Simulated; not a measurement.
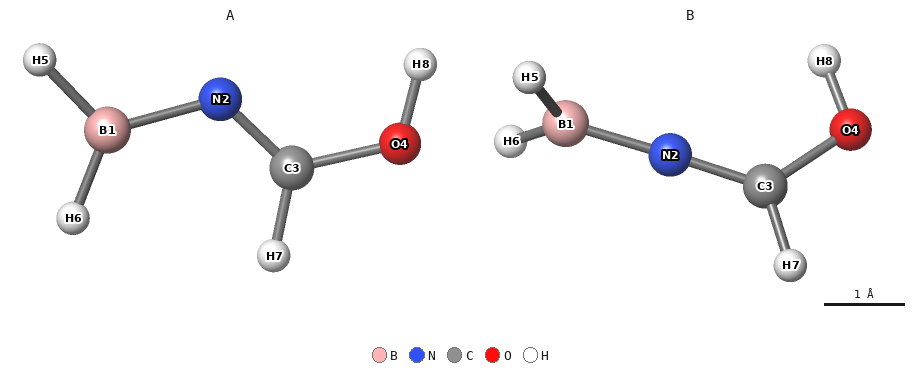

Two geometries of CH4BNO (coarse preliminary run), drawn at one scale. One is the start of a relaxation, the other its converged end. The picture is a ball-and-stick view, seen face on.

Level of theory: RKS PBE-D4/def2-SVP. Settings: force threshold 0.03 eV/Å; at most 200 steps.

Which of the two is the end point?

Structure B is the relaxed one. The start comes from a force field. H6 moves most after the best rigid fit: 1.42 Å. Largest moves by element: H 1.42 Å, N 0.71 Å, C 0.41 Å, O 0.23 Å, B 0.17 Å. Near-neighbour distances that change, for instance: B1–N2 1.478 → 1.371 Å, O4–H8 1.029 → 0.981 Å, C3–O4 1.393 → 1.352 Å, B1–H6 1.196 → 1.221 Å. Among the angles between lasting bonds that change: B1–N2–C3 121.6° → 178.3°, C3–O4–H8 116.7° → 107.3°, H5–B1–H6 115.2° → 121.0°. After 23 geometry steps the energy has fallen by 20.4 kcal/mol. The largest force component goes from 1.9 to 0.014 eV/Å. The forces were under the threshold at step 6 (counted from 0), but the run went on from there. The run took 47 s on 2 threads of Arm Neoverse N1 (shared host).
